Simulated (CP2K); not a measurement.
# CH8OSi3 (SMILES O=C[SiH2][SiH2][SiH3]) at PM6

Aim: the vertical singlet–triplet gap of CH8OSi3 at PM6, from 2 runs. 

The calculation is run with CP2K 2026.2.

3 further runs of the same task are left out: 2 that didn't finish, 1 set aside as unsound or not needed.

## 1. The molecule

The species is CH8OSi3 (13 atoms), meant as a singlet with charge 0. As SMILES, `O=C[SiH2][SiH2][SiH3]`. Geometry: a rough force-field guess. This is one conformer, not always the lowest.

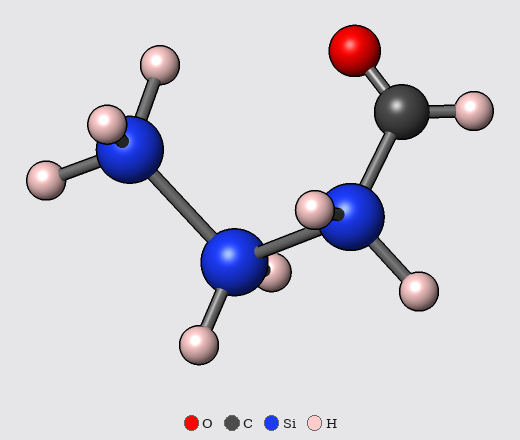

The structure, seen from a chosen angle (oxygen red, carbon dark grey, silicon blue, hydrogen pink).

## 2. Energy and gradient at PM6

Input file molecule.pdb:

```
HETATM    1 O    MOL A   1      -1.617   0.250   1.727  1.00  0.00           O
HETATM    2 C    MOL A   1      -1.448  -0.898   1.542  1.00  0.00           C
HETATM    3 Si   MOL A   1      -0.736  -1.446  -0.087  1.00  0.00          SI
HETATM    4 Si   MOL A   1       1.293  -0.248  -0.452  1.00  0.00          SI
HETATM    5 Si   MOL A   1       0.616   1.934  -0.671  1.00  0.00          SI
HETATM    6 H    MOL A   1      -1.659  -1.656   2.291  1.00  0.00           H
HETATM    7 H    MOL A   1      -0.345  -2.899  -0.007  1.00  0.00           H
HETATM    8 H    MOL A   1      -1.610  -1.269  -1.221  1.00  0.00           H
HETATM    9 H    MOL A   1       1.873  -0.724  -1.661  1.00  0.00           H
HETATM   10 H    MOL A   1       2.200  -0.465   0.682  1.00  0.00           H
HETATM   11 H    MOL A   1       0.236   2.543   0.674  1.00  0.00           H
HETATM   12 H    MOL A   1       1.780   2.731  -1.173  1.00  0.00           H
HETATM   13 H    MOL A   1      -0.562   2.110  -1.630  1.00  0.00           H
END
```

Input file run.inp:

```
&GLOBAL
  PROJECT run
  RUN_TYPE ENERGY_FORCE
  PRINT_LEVEL MEDIUM
&END GLOBAL

&FORCE_EVAL
  METHOD QUICKSTEP
  &DFT
    &QS
      METHOD PM6
      EPS_DEFAULT 1.0E-10
      &SE
        &COULOMB
          CUTOFF [angstrom] 50
          RC_RANGE [angstrom] 0
        &END COULOMB
        &EXCHANGE
          CUTOFF [angstrom] 50
          RC_RANGE [angstrom] 0
        &END EXCHANGE
      &END SE
    &END QS
    &POISSON
      PERIODIC NONE
      POISSON_SOLVER ANALYTIC
    &END POISSON
    &SCF
      SCF_GUESS ATOMIC
      EPS_SCF 1.0E-07
      MAX_SCF 30
      &OT
        MINIMIZER DIIS
        PRECONDITIONER FULL_SINGLE_INVERSE
      &END OT
      &OUTER_SCF
        EPS_SCF 1.0E-07
        MAX_SCF 5
      &END OUTER_SCF
    &END SCF
    &PRINT
      &MOMENTS
        PERIODIC F
        REFERENCE COM
        MAX_MOMENT 1
      &END MOMENTS
      &MO_CUBES
        NLUMO 5
        NHOMO -1
        WRITE_CUBE F
      &END MO_CUBES
      &HIRSHFELD OFF
      &END HIRSHFELD
    &END PRINT
  &END DFT
  &SUBSYS
    &CELL
      ABC 15.9 17.6 16
      PERIODIC NONE
    &END CELL
    &TOPOLOGY
      COORD_FILE_NAME molecule.pdb
      COORD_FILE_FORMAT PDB
      CONN_FILE_FORMAT OFF
      &CENTER_COORDINATES
      &END CENTER_COORDINATES
    &END TOPOLOGY
  &END SUBSYS
  &PRINT
    &FORCES ON
    &END FORCES
  &END PRINT
&END FORCE_EVAL
```

Command:

```sh
$ OMP_NUM_THREADS=1 cp2k.psmp -i run.inp -o run.out
```

The log of the run:

```text
CP2K| version string:                                       CP2K version 2026.2
[...]
 GLOBAL| Method name                                                        CP2K
[...]
 GLOBAL| Run type                                                   ENERGY_FORCE
[...]
                             - Atoms:                                         13
[...]
                             - Spherical basis functions:                     43
[...]
 Number of electrons:                                                         30
[...]
     1 OT DIIS     0.80E-01    0.0     0.21014853       -21.5341089641 -2.15E+01
[...]
    30 OT DIIS     0.80E-01    0.0     0.00000007       -27.1650597385 -1.78E-12
  *** SCF run converged in    30 steps ***
  Core-core repulsion energy [eV]:                           1737.42031588946975
  Core Hamiltonian energy [eV]:                             -1139.45943626088274
  Two-electron integral energy [eV]:                        -2674.31949531735381
  Electronic energy [eV]:                                   -2476.61918391955987
  Total energy [eV]:                                         -739.19886803009001
  Atomic reference energy [eV]:                               739.75803386501104
  Heat of formation [kcal/mol]:                                12.89467150380236
[...]
 SE_DIPOLE| Moment [Debye]         -0.50524363       2.27270977       0.70891683
 SE_DIPOLE| Derivative [a.u.]       0.00000000       0.00000000       0.00000000
 *** WARNING in qs_scf_post_se.F:140 :: Printing of MO cube files not ***
 *** implemented for Semi-Empirical method.                           ***
 ENERGY| Total FORCE_EVAL ( QS ) energy [hartree]            -27.165059738481773
 FORCES| Atomic forces [hartree/bohr]
 FORCES|   Atom     x               y               z               |f|
 FORCES|      1 -1.68469528E-02  7.80248686E-02  2.58094701E-02   8.38917677E-02
 FORCES|      2  1.20713814E-03 -5.31123451E-02 -5.54518945E-03   5.34146750E-02
 FORCES|      3  6.33878940E-02 -1.26789451E-02 -3.39336772E-02   7.30087338E-02
 FORCES|      4 -5.47737237E-02  1.78588906E-02  1.65766354E-02   5.99490252E-02
 FORCES|      5  1.33119639E-03 -1.10231339E-02  5.75184558E-03   1.25046109E-02
 FORCES|      6 -5.05936167E-03 -7.33126886E-03  1.63317813E-02   1.86030031E-02
 FORCES|      7 -6.05280884E-03  5.09910995E-04  2.18225395E-03   6.45435794E-03
 FORCES|      8 -1.55121213E-02  2.16472188E-03 -9.42376176E-03   1.82789281E-02
 FORCES|      9  1.41593586E-02 -1.11551643E-02 -2.32303484E-02   2.94036428E-02
 FORCES|     10  1.09377730E-02 -2.11060284E-03  8.94090586E-03   1.42838832E-02
 FORCES|     11  3.66758046E-04 -2.83132058E-03 -4.98406366E-03   5.74384700E-03
 FORCES|     12  4.32620910E-04  3.16762732E-03 -2.55271565E-03   4.09113442E-03
 FORCES|     13  6.42222921E-03 -1.48323874E-03  4.07686399E-03   7.75021581E-03
[...]
```

Run time: 0.58 s. Hardware: 1 thread of Arm Neoverse V2, shared host.

## 3. The triplet, same level

molecule.pdb is that of step 2.

Input file qs.inp:

```
&GLOBAL
  PROJECT_NAME qs
  RUN_TYPE ENERGY_FORCE
  PRINT_LEVEL MEDIUM
&END
&FORCE_EVAL
  METHOD QS
  &DFT
    MULTIPLICITY 3
    SPIN_POLARIZED T
    &QS
      METHOD PM6
      EPS_DEFAULT 1.0E-10
      &SE
        &COULOMB
          CUTOFF [angstrom] 50
          RC_RANGE [angstrom] 0
        &END
        &EXCHANGE
          CUTOFF [angstrom] 50
          RC_RANGE [angstrom] 0
        &END
      &END
    &END
    &POISSON
      PERIODIC NONE
      POISSON_SOLVER ANALYTIC
    &END
    &SCF
      SCF_GUESS ATOMIC
      EPS_SCF 1.0E-07
      MAX_SCF 80
      ADDED_MOS 4
      &DIAGONALIZATION
        ALGORITHM STANDARD
      &END
      &MIXING
        METHOD DIRECT_P_MIXING
        ALPHA 0.4
      &END
    &END
    &PRINT
      &MOMENTS
        PERIODIC F
        REFERENCE COM
        MAX_MOMENT 1
      &END
      &MO ON
        ENERGIES T
        OCCUPATION_NUMBERS T
        NDIGITS 6
        &EACH
          QS_SCF 0
        &END
        ADD_LAST NUMERIC
      &END
      &HIRSHFELD OFF
      &END
    &END
  &END
  &SUBSYS
    &CELL
      ABC 15.9 17.6 16
      PERIODIC NONE
    &END
    &TOPOLOGY
      COORD_FILE_NAME molecule.pdb
      COORD_FILE_FORMAT PDB
      CONN_FILE_FORMAT OFF
      &CENTER_COORDINATES
      &END
    &END
  &END
  &PRINT
    &FORCES ON
    &END
  &END
&END
```

Command:

```sh
$ OMP_NUM_THREADS=1 cp2k.psmp -i qs.inp -o qs.out
```

The log of the run:

```text
CP2K| version string:                                       CP2K version 2026.2
[...]
 GLOBAL| Method name                                                        CP2K
[...]
 GLOBAL| Run type                                                   ENERGY_FORCE
[...]
                             - Atoms:                                         13
[...]
                             - Spherical basis functions:                     43
[...]
 Number of electrons:                                                         16
[...]
     1 P_Mix/Diag. 0.40E+00    0.0     0.40608487       -20.3560266481 -2.04E+01
[...]
    24 DIIS/Diag.  0.70E-07    0.0     0.00000008       -27.1369289542 -1.99E-13
  *** SCF run converged in    24 steps ***
  Core-core repulsion energy [eV]:                           1737.42031588946975
  Core Hamiltonian energy [eV]:                             -1135.94557817927921
  Two-electron integral energy [eV]:                        -2679.81625634286820
  Electronic energy [eV]:                                   -2475.85370635071286
  Total energy [eV]:                                         -738.43339046124356
  Atomic reference energy [eV]:                               739.75803386501104
  Heat of formation [kcal/mol]:                                30.54700499302329
[...]
 SE_DIPOLE| Moment [Debye]         -0.28895316       1.55575555       0.27356248
 SE_DIPOLE| Derivative [a.u.]       0.00000000       0.00000000       0.00000000
 ENERGY| Total FORCE_EVAL ( QS ) energy [hartree]            -27.136928954215144
 FORCES| Atomic forces [hartree/bohr]
 FORCES|   Atom     x               y               z               |f|
 FORCES|      1 -2.10271861E-02  1.18894613E-01  2.49356034E-02   1.23287696E-01
 FORCES|      2  1.23805308E-02 -9.89391735E-02 -1.65504174E-02   1.01074992E-01
 FORCES|      3  5.12249602E-02 -4.08452639E-03 -9.03146339E-03   5.21751592E-02
 FORCES|      4 -5.65823659E-02  1.52339725E-02  1.63872051E-02   6.08455302E-02
 FORCES|      5  2.06692606E-03 -1.15027235E-02  5.38269843E-03   1.28669450E-02
 FORCES|      6 -6.85914362E-04 -1.01063285E-02  3.45621866E-03   1.07029810E-02
 FORCES|      7 -6.46841421E-03  2.02006004E-03  2.06547998E-03   7.08429478E-03
 FORCES|      8 -1.32027564E-02  1.21427339E-03 -8.74610639E-03   1.58833754E-02
 FORCES|      9  1.44761615E-02 -1.04973354E-02 -2.31812452E-02   2.92766704E-02
 FORCES|     10  1.10192525E-02 -1.79389506E-03  8.67279210E-03   1.41371605E-02
 FORCES|     11  1.63179564E-04 -2.64914762E-03 -5.21261310E-03   5.84943980E-03
 FORCES|     12  3.26488471E-04  3.40387301E-03 -2.48582500E-03   4.22756102E-03
 FORCES|     13  6.30913801E-03 -1.19366186E-03  4.30767275E-03   7.73214689E-03
[...]
```

It took 0.28 s on 1 thread of Arm Neoverse V2, shared host.

## 4. Outcome

Level: PM6.

| quantity | value |
| --- | --- |
| singlet: total energy | -27.16506 Eh |
| singlet: dipole moment | 2.43 D |
| singlet: heat of formation at this unrelaxed shape | 12.9 kcal/mol |
| singlet: largest force on an atom | 4.314 eV/Å |
| triplet: total energy | -27.13693 Eh |
| triplet: dipole moment | 1.61 D |
| triplet: HOMO energy (highest over α and β) | -8.14 eV |
| triplet: LUMO energy (lowest over α and β) | -1.28 eV |
| triplet: heat of formation at this unrelaxed shape | 30.5 kcal/mol |
| triplet: largest force on an atom | 6.340 eV/Å |
| vertical energy of the triplet above the singlet | 0.765 eV |

At this shape the triplet lies 0.77 eV (73.9 kJ/mol) above the singlet. The largest force (singlet) is 4.31 eV/Å: the shape isn't a stationary point for this species at this level.
